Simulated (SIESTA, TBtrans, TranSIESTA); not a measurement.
# 4 layers of NaCl(001) between Na(100) leads: electron transport, part 2 of 3

Aim: the current through 4 layers of NaCl(001) between Na(100) leads as the bias grows, with the potential solved under bias. The current runs along the third cell vector; the first and last atoms are layers of the leads.

SIESTA 5.4.2, TranSIESTA 5.4.2 and TBtrans 5.4.2; PBE, numerical atomic orbitals (DZP), PseudoDojo norm-conserving files converted to PSML; Green functions with half-infinite leads (the session's first sound run).

So far. Step 2 (One principal layer of the lead): SIESTA lists orbital radii in bohr. The longest on the lead's atoms, 8.81 bohr, is 4.66 Å, so two such orbitals overlap up to 9.32 Å; the nearest atoms of layers two apart are 10.91 Å apart. The projectors of the pseudopotentials let the Hamiltonian reach a little farther than the overlap.

### 3. Self-consistent junction, 0 V

This step: PBE, numerical atomic orbitals (DZP), PseudoDojo norm-conserving files converted to PSML; open system by non-equilibrium Green functions (TranSIESTA 5.4.2).

The scattering region is made self-consistent with the leads attached; the density comes from a contour in the complex plane, and the charge is free to flow in or out.

Input file DEV.fdf:

```
SystemLabel DEV
NumberOfAtoms 20
NumberOfSpecies 2
%block ChemicalSpeciesLabel
  1 11 Na
  2 17 Cl
%endblock ChemicalSpeciesLabel
LatticeConstant 1.0 Ang
%block LatticeVectors
  4.200000 0.000000 0.000000
  0.000000 4.200000 0.000000
  0.000000 0.000000 36.950000
%endblock LatticeVectors
AtomicCoordinatesFormat Ang
%block AtomicCoordinatesAndAtomicSpecies
  0.000000 0.000000 1.050000 1
  2.100000 2.100000 3.150000 1
  0.000000 0.000000 5.250000 1
  2.100000 2.100000 7.350000 1
  0.000000 0.000000 9.450000 1
  2.100000 2.100000 11.550000 1
  2.100000 2.100000 14.350000 2
  0.000000 0.000000 14.350000 1
  0.000000 0.000000 17.100000 2
  2.100000 2.100000 17.100000 1
  2.100000 2.100000 19.850000 2
  0.000000 0.000000 19.850000 1
  0.000000 0.000000 22.600000 2
  2.100000 2.100000 22.600000 1
  0.000000 0.000000 25.400000 1
  2.100000 2.100000 27.500000 1
  0.000000 0.000000 29.600000 1
  2.100000 2.100000 31.700000 1
  0.000000 0.000000 33.800000 1
  2.100000 2.100000 35.900000 1
%endblock AtomicCoordinatesAndAtomicSpecies
XC.Functional GGA
XC.Authors PBE
PAO.BasisSize DZP
PAO.EnergyShift 0.01 Ry
PAO.SplitNorm 0.15
Mesh.Cutoff 300 Ry
ElectronicTemperature 300 K
Spin non-polarized
MaxSCFIterations 200
SCF.MustConverge true
SCF.DM.Tolerance 0.002
SCF.H.Tolerance 0.03 eV
TS.SCF.DM.Tolerance 0.0001
TS.SCF.H.Tolerance 2.205e-04 Ry
SCF.Mixer.Method Pulay
SCF.Mixer.Weight 0.05
SCF.Mixer.History 10
WriteMullikenPop 1
%block kgrid.MonkhorstPack
  6 0 0 0.0
  0 6 0 0.0
  0 0 2 0.0
%endblock kgrid.MonkhorstPack
%block TS.Elecs
  Left
  Right
%endblock TS.Elecs
%block TS.Elec.Left
  HS ELEC.TSHS
  DM-init bulk
  chemical-potential Left
  semi-inf-direction -A3
  electrode-position 1
  bulk true
  Eta 0.0001 eV
  Out-of-core true
  tbt.Out-of-core false
%endblock TS.Elec.Left
%block TS.Elec.Right
  HS ELEC.TSHS
  DM-init bulk
  chemical-potential Right
  semi-inf-direction +A3
  electrode-position end -1
  bulk true
  Eta 0.0001 eV
  Out-of-core true
  tbt.Out-of-core false
%endblock TS.Elec.Right
%block TS.ChemPots
  Left
  Right
%endblock TS.ChemPots
%block TS.ChemPot.Left
  mu V/2
  contour.eq
    begin
      C-Left
      T-Left
    end
%endblock TS.ChemPot.Left
%block TS.Contour.C-Left
  part circle
  from -80.0 eV + V/2 to -10 kT + V/2
  points 40
  method g-legendre
%endblock TS.Contour.C-Left
%block TS.Contour.T-Left
  part tail
  from prev to inf
  points 10
  method g-fermi
%endblock TS.Contour.T-Left
%block TS.ChemPot.Right
  mu -V/2
  contour.eq
    begin
      C-Right
      T-Right
    end
%endblock TS.ChemPot.Right
%block TS.Contour.C-Right
  part circle
  from -80.0 eV - V/2 to -10 kT - V/2
  points 40
  method g-legendre
%endblock TS.Contour.C-Right
%block TS.Contour.T-Right
  part tail
  from prev to inf
  points 10
  method g-fermi
%endblock TS.Contour.T-Right
TS.Elecs.Neglect.Principal true
TS.Contours.Eq.Pole 2.5 eV
%block TS.Contours.nEq
  neq
%endblock TS.Contours.nEq
%block TS.Contour.nEq.neq
  part line
  from -|V|/2 - 5 kT to |V|/2 + 5 kT
  delta 0.02 eV
  method mid-rule
%endblock TS.Contour.nEq.neq
Diag.ParallelOverK true
SaveElectrostaticPotential true
DM.UseSaveDM true
SolutionMethod transiesta
TS.Voltage 0 eV
TS.SCF.dQ.Converge false
TS.Contours.nEq.Eta 0.005 eV
```

Command:

```console
$ OMP_NUM_THREADS=1 mpirun -n 4 siesta DEV.fdf > main.scf0.out
```

What it wrote:

```text
[set-up: chosen lines alone; mixer, timer, moment and ruler lines and repeats of a warning are left out throughout]
                           *  WELCOME TO SIESTA  *
reinit: Reading from file DEV.fdf
reinit: System Label: DEV
Semicore shell(s) with  8 electrons included in the valence for Na
# WARNING: This information might be incomplete!
siesta: System type = bulk
initatomlists: Number of atoms, orbitals, and projectors:     20   196   200
redata: Spin configuration                          = none
redata: Mesh Cutoff                                 =   300.0000 Ry
redata: Max. number of SCF Iter                     =      200
Total number of electrons:   172.000000
siesta: k-grid: Number of k-points = 46
Electrode: Left has very few k-points in the semi-infinite direction, at least 20 is recommended.
ts: Voltage                                         =    0.0000 Volts
ts: Electronic temperature                          =  300.000000 K
ts: Solution method                                 =    BTD
ts:           >> Electrodes <<
ts: >> Left
ts:   Semi-infinite direction for electrode         = negative wrt. E3
ts:   Chemical shift                                =    0.000000 eV
ts:   Electronic temperature                        =  300.000000 K
ts:   Bulk H, S in electrode region                 =    T
ts: >> Right
ts:   Semi-infinite direction for electrode         = positive wrt. E3
ts:   Chemical shift                                =    0.000000 eV
ts:   Electronic temperature                        =  300.000000 K
ts:   Bulk H, S in electrode region                 =    T
ts:            >> Residual contour <<
ts:    Number of poles                              =   16
ts:          >> Equilibrium contour <<
 Left principal cell is perfect!
 Right principal cell is perfect!
Attempting to read DM, EDM from TSDE file... Failed...
Attempting to read DM from file... Failed...
transiesta: Initialization run using siesta
InitMesh: MESH = 48 x 48 x 400 = 921600
InitMesh: Mesh cutoff (required, used) =   300.000   323.887 Ry
[...]
iscf     Eharris(eV)        E_KS(eV)     FreeEng(eV)     dDmax    Ef(eV) dHmax(eV)
   scf:    1   -21701.350023   -21688.192347   -21688.204048  0.524103 -3.105378 14.215881
   scf:    2   -21683.902391   -21688.083643   -21688.100229  0.069469 -3.329734 12.089607
   scf:    3   -21689.199789   -21689.311231   -21689.324648  0.036647 -3.163424  4.215003
   scf:    4   -21689.495307   -21689.413384   -21689.427485  0.010042 -3.156604  2.923305
   scf:    5   -21688.976521   -21689.389124   -21689.404095  0.047846 -3.217164  6.034098
   scf:    6   -21689.016029   -21689.587675   -21689.603924  0.037741 -3.250842  3.683205
   scf:    7   -21689.505814   -21689.681891   -21689.696678  0.034076 -3.241766  1.799027
   scf:    8   -21689.682953   -21689.682444   -21689.697237  0.000337 -3.240546  1.836509
   scf:    9   -21689.505491   -21689.614166   -21689.628801  0.010538 -3.277568  1.587696
   scf:   10   -21689.717694   -21689.716497   -21689.731534  0.017771 -3.248315  0.993299
   scf:   11   -21689.634931   -21689.703747   -21689.719232  0.008024 -3.264853  1.571602
   scf:   12   -21689.730500   -21689.724385   -21689.739628  0.003425 -3.250043  0.260201
   scf:   13   -21689.725555   -21689.725125   -21689.740340  0.000611 -3.251003  0.090366
   scf:   14   -21689.725006   -21689.725270   -21689.740449  0.000973 -3.253317  0.066742
   scf:   15   -21689.725322   -21689.725321   -21689.740516  0.000733 -3.252279  0.006574
SCF Convergence by DM+H criterion
max |DM_out - DM_in|         :     0.0007330247
max |H_out - H_in|      (eV) :     0.0065742741
SCF cycle converged after 15 iterations
[...]
*  WELCOME TO TRANSIESTA  *
[...]
transiesta: Initializing bulk DM in electrodes.
[...]
transiesta: Charge distribution, target =    172.00000
Total charge                  [Q]  :    171.98245
Device                        [D]  :     99.80010
Left                          [E1] :    35.78120
Left                 / device [C1] :     0.20057
Right                         [E2] :    35.78120
Right                / device [C2] :     0.20057
Other                         [O]  :      0.21880
Excess charge                [dQ]  : -1.75548E-02
ts-q:         D        E1        C1        E2        C2         dQ
ts-q:    99.808    35.781     0.252    35.781     0.256  0.978E-01
[...]
iscf     Eharris(eV)        E_KS(eV)     FreeEng(eV)     dDmax    Ef(eV) dHmax(eV)
ts-scf:    1   -24525.538142   -24524.262307   -24524.262307  0.020902 -3.252279  0.778530
ts-q:    99.763    35.781     0.052    35.781    -0.131 -0.535E+00
ts-scf:    2   -24510.311632   -24518.093836   -24518.093836  0.078984 -3.252279  7.027664
ts-q:    99.766    35.781     0.034    35.781     0.201 -0.219E+00
ts-scf:    3   -24522.726265   -24521.165877   -24521.165877  0.069989 -3.252279  5.245676
ts-q:    99.772    35.781     0.177    35.781     0.181 -0.891E-01
ts-scf:    4   -24523.770861   -24522.647896   -24522.647896  0.028975 -3.252279  0.767473
ts-q:    99.775    35.781     0.181    35.781     0.158 -0.105E+00
ts-scf:    5   -24521.886586   -24522.274645   -24522.274645  0.005808 -3.252279  1.269836
ts-q:    99.796    35.781     0.209    35.781     0.201 -0.125E-01
ts-scf:    6   -24523.692837   -24522.986717   -24522.986717  0.012900 -3.252279  0.353160
ts-q:    99.847    35.781     0.241    35.781     0.252  0.122E+00
ts-scf:    7   -24524.225869   -24523.627101   -24523.627101  0.029036 -3.252279  1.063245
ts-q:    99.846    35.781     0.224    35.781     0.260  0.111E+00
ts-scf:    8   -24523.441525   -24523.540667   -24523.540667  0.006751 -3.252279  1.676844
ts-q:    99.827    35.781     0.198    35.781     0.239  0.447E-01
ts-scf:    9   -24522.719586   -24523.141515   -24523.141515  0.011523 -3.252279  1.383977
ts-q:    99.830    35.781     0.212    35.781     0.235  0.575E-01
ts-scf:   10   -24523.355844   -24523.250566   -24523.250566  0.004970 -3.252279  0.990838
ts-q:    99.820    35.781     0.210    35.781     0.214  0.252E-01
ts-scf:   11   -24522.806728   -24523.036355   -24523.036355  0.009440 -3.252279  0.246950
ts-q:    99.817    35.781     0.211    35.781     0.208  0.179E-01
ts-scf:   12   -24522.928521   -24522.983727   -24522.983727  0.002605 -3.252279  0.148586
ts-q:    99.815    35.781     0.210    35.781     0.206  0.120E-01
ts-scf:   13   -24522.879393   -24522.932181   -24522.932181  0.001010 -3.252279  0.140341
ts-q:    99.813    35.781     0.206    35.781     0.206  0.658E-02
ts-scf:   14   -24522.853803   -24522.893727   -24522.893727  0.001610 -3.252279  0.010765
ts-q:    99.814    35.781     0.206    35.781     0.208  0.991E-02
ts-scf:   15   -24522.940390   -24522.916760   -24522.916760  0.000748 -3.252279  0.052442
ts-q:    99.814    35.781     0.206    35.781     0.207  0.753E-02
ts-scf:   16   -24522.880853   -24522.899056   -24522.899056  0.000516 -3.252279  0.014651
ts-q:    99.814    35.781     0.206    35.781     0.206  0.775E-02
ts-scf:   17   -24522.902370   -24522.900693   -24522.900693  0.000116 -3.252279  0.000970
ts-q:    99.814    35.781     0.206    35.781     0.207  0.778E-02
ts-scf:   18   -24522.901001   -24522.900844   -24522.900844  0.000008 -3.252279  0.001452
SCF Convergence by DM+H criterion
max |DM_out - DM_in|         :     0.0000079533
max |H_out - H_in|      (eV) :     0.0014519665
     Q(TS) - Q(dev)          :     0.0077825754
SCF cycle converged after 18 iterations
[...]
siesta: E_KS(eV) =           -21689.8637
[...]
Max    0.112692    constrained
[...]
Max    0.112692    constrained
[...]
transiesta: Charge distribution, target =    172.00000
Total charge                  [Q]  :    172.00778
Device                        [D]  :     99.81362
Left                          [E1] :    35.78120
Left                 / device [C1] :     0.20646
Right                         [E2] :    35.78120
Right                / device [C2] :     0.20650
Other                         [O]  :      0.21880
Excess charge                [dQ]  :  7.78258E-03
[...]
siesta: Final energy (eV):
siesta:  Band Struct. =   -4946.008356
siesta:       Kinetic =   12724.497100
siesta:       Hartree =   10874.554031
siesta:         Edftu =       0.000000
siesta:       Eso     =       0.000000
siesta:    Ext. field =       0.000000
siesta:         Exch. =   -3283.160930
siesta:         Corr. =    -197.793397
siesta:     Bulk bias =       0.000000
siesta:   Exch.-corr. =   -3480.954327
siesta:  Ion-electron =  -35107.908090
siesta:       Ion-ion =   -6700.052444
siesta:       Ekinion =       0.000000
siesta: D3 dispersion =       0.000000
siesta:         Total =  -21689.863730
ts:         E-dN  =       0.000000
ts:     Band Stru =   -2655.910747
ts:       Kinetic =    6668.090827
ts:      Ion-elec =  -31884.538931
ts:         Total =  -24522.900844
siesta:         Fermi =      -3.252279
siesta: Atomic forces (eV/Ang):
siesta:      1   -0.000000    0.000000   -0.035137
siesta:      2    0.000000   -0.000000   -0.063704
siesta:      3   -0.000000    0.000001    0.053723
siesta:      4    0.000000   -0.000001   -0.006520
siesta:      5   -0.000000    0.000001   -0.000850
siesta:      6   -0.000000    0.000000   -0.024587
siesta:      7    0.000000   -0.000001   -0.016876
siesta:      8   -0.000000   -0.000000   -0.112651
siesta:      9    0.000000    0.000001    0.004606
siesta:     10   -0.000000   -0.000001   -0.055848
siesta:     11    0.000000    0.000001   -0.004775
siesta:     12   -0.000000   -0.000001    0.056188
siesta:     13    0.000000   -0.000001    0.016737
siesta:     14   -0.000000   -0.000000    0.112692
siesta:     15   -0.000000    0.000000    0.024302
siesta:     16   -0.000000    0.000001    0.001008
siesta:     17    0.000000   -0.000001    0.006426
siesta:     18   -0.000000    0.000001   -0.053716
siesta:     19    0.000000   -0.000000    0.063774
siesta:     20   -0.000000    0.000000    0.035210
siesta: ----------------------------------------
siesta:    Tot    0.000000   -0.000000   -0.000000
[...]
WARNING: BASIS_ENTHALPY and BASIS_HARRIS_ENTHALPY files are deprecated. They will be removed in future releases.
[...]
Mulliken Atomic Populations:
Atom #   charge [q] valence [e]  Species
     1     0.000000    9.000000  Na
     2    -0.000088    9.000088  Na
     3    -0.004996    9.004996  Na
     4     0.011252    8.988748  Na
     5     0.004793    8.995207  Na
     6    -0.043305    9.043305  Na
     7    -0.052415    7.052415  Cl
     8     0.092765    8.907235  Na
     9    -0.073523    7.073523  Cl
    10     0.061657    8.938343  Na
    11    -0.073523    7.073523  Cl
    12     0.061657    8.938343  Na
    13    -0.052415    7.052415  Cl
    14     0.092761    8.907239  Na
    15    -0.043301    9.043301  Na
    16     0.004753    8.995247  Na
    17     0.011237    8.988763  Na
    18    -0.005002    9.005002  Na
    19    -0.000088    9.000088  Na
    20     0.000000    9.000000  Na
--------------------
 Total    -0.007783
[...]
Job completed
Job completed
```

Run time: 51 s. Hardware: 4 MPI ranks of Arm Neoverse V2, shared host; peak memory 1 GiB.

Numbers from this step:

| Property | Result |
| --- | --- |
| orbitals | 196 |
| excess charge of the open region | 0.00778 e |

The potential energy less E_F, planar mean oscillates, so the rows of the table below give means over windows of 2.5 Å about each position, cut where the curve ends. Its first 14 maxima inside the range that stand out by 2 % of the span (Å: eV): 2.1: 0.684, 4.2: 0.693, 6.3: 0.718, 8.4: 0.673, 10.4: 0.761, 12.8: 1.21, 15.8: 1.22, 18.5: 1.26, 21.2: 1.24, 24.0: 1.20, 26.5: 0.763, 28.6: 0.654, 30.7: 0.720, 32.8: 0.695. Its first 14 minima: 1.0: -3.09, 3.2: -2.96, 5.3: -3.08, 7.4: -3.05, 9.5: -2.96, 11.5: -3.22, 14.3: -12.3, 17.1: -12.3, 19.9: -12.3, 22.5: -12.2, 25.4: -3.22, 27.5: -3.03, 29.6: -3.05, 31.7: -3.07.

Electrostatic, planar mean. Table of potential energy less E_F, planar mean by z; means over each step:

| z (Å) | potential energy less E_F, planar mean (eV) |
| --- | --- |
| 0.0 | -1.08 |
| 2.5 | -0.830 |
| 5.0 | -0.561 |
| 7.5 | -0.548 |
| 10.0 | -0.702 |
| 12.5 | -0.476 |
| 15.0 | -3.79 |
| 17.5 | -3.90 |
| 20.0 | -3.98 |
| 22.5 | -4.07 |
| 25.0 | -0.446 |
| 27.5 | -0.498 |
| 30.0 | -0.620 |
| 32.5 | -0.949 |
| 35.0 | -1.03 |

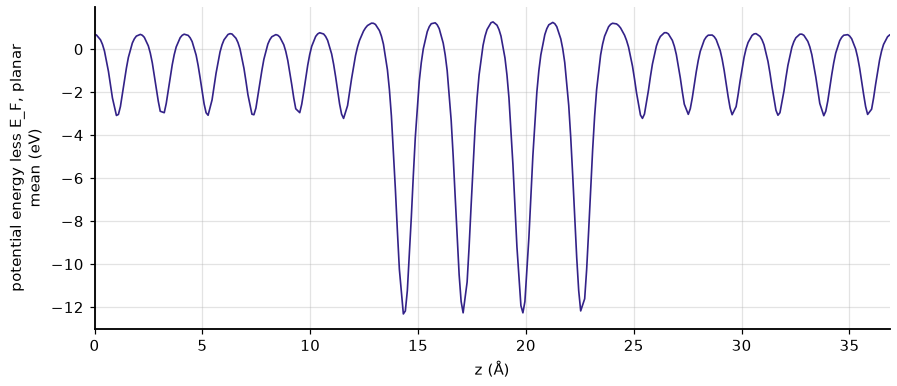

Potential energy less E_F, planar mean, plotted against z.

The open region is not held to a fixed charge; it ends 0.0078 electron over neutrality, which is small.

(Continued in part 3 of 3.)

[Logs are printed without paths, hosts, clocks, repeated set-up lines and the standing remarks that a program may print on its own settings, such as how far it seeks lower states.]

[Hosts, paths, dates, database ids (printed as entryN), source tags and the programs' standing remarks are cut or masked in the printed files.]

[The hand estimate by Mott's formula is printed only where it lies within 25 % of the full integral.]
